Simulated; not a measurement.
# Os/BeO/Rh, plane by plane

A film of BeO between Os and Rh, with empty space beyond the electrodes. The atoms were relaxed with PBE.

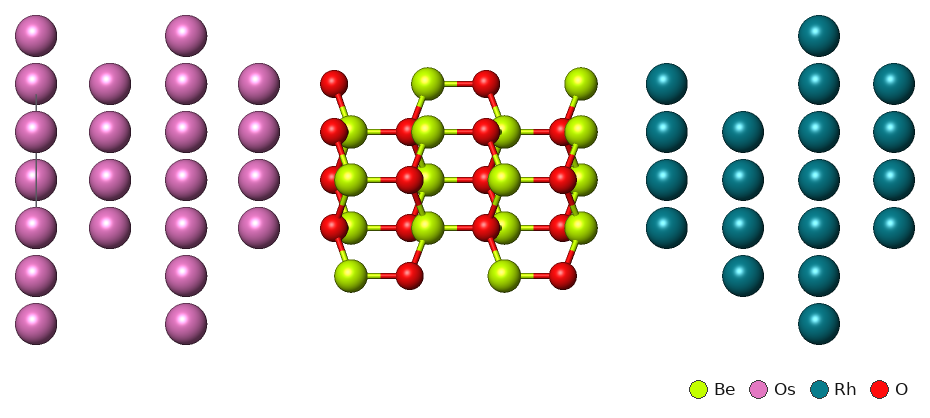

BeO has the wurtzite structure here. Left to right the picture shows four planes of Os, eight planes that each hold Be or O, and four planes of Rh. From its first to its last plane the BeO film measures 7.07 Å. Next to it the electrodes' nearest planes stand 2.15 Å away on the left and 2.46 Å on the right. To share one net in the plane, the materials are stretched (+) or compressed (−) along the interface: BeO by +1.5 % and Rh by +1.5 %.

| plane | atoms | distance to the next (Å) |
| --- | --- | --- |
| 1 | 1 Os | 2.12 |
| 2 | 1 Os | 2.18 |
| 3 | 1 Os | 2.09 |
| 4 | 1 Os | 2.15 |
| 5 | 1 O | 0.48 |
| 6 | 1 Be | 1.68 |
| 7 | 1 O | 0.52 |
| 8 | 1 Be | 1.67 |
| 9 | 1 O | 0.52 |
| 10 | 1 Be | 1.68 |
| 11 | 1 O | 0.52 |
| 12 | 1 Be | 2.46 |
| 13 | 1 Rh | 2.18 |
| 14 | 1 Rh | 2.18 |
| 15 | 1 Rh | 2.15 |
| 16 | 1 Rh |  |

Measured cost: 50 s on 4 threads of Arm Neoverse V2, shared host (relaxation of atoms, PBE, BeOsRhO, 16 atoms, k-mesh 12×12×1, cutoff 420 eV).
